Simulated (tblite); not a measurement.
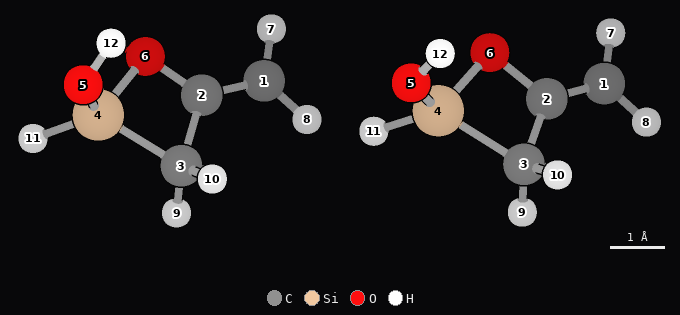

Two geometries of C3H6O2Si, drawn at one scale. One is the start of a relaxation, the other its converged end. Style: ball-and-stick. Shown at a tilt.

Level of theory: GFN2-xTB geometry optimisation, gas phase in tblite. 

Which geometry has the lower energy?

The right one is the relaxed one. H12 moves most after the best rigid fit: 0.37 Å. By element the largest moves are H 0.37 Å, O 0.24 Å, C 0.12 Å, Si 0.08 Å. Among the contacts that change: C2–O6 1.291 → 1.390 Å, C3–Si4 1.849 → 1.913 Å, C2–C3 1.555 → 1.505 Å, Si4–O5 1.657 → 1.617 Å. Bond angles that change, for instance: O5–Si4–H11 113.7° → 104.5°, Si4–O5–H12 114.2° → 122.1°, C1–C2–C3 126.5° → 132.7°. Groups turn about Si4–O5 by about 20°. The energy falls by 0.418 eV in 55 geometry steps. The run took 0.29 s on 1 thread of Arm Neoverse V1, on a shared host.
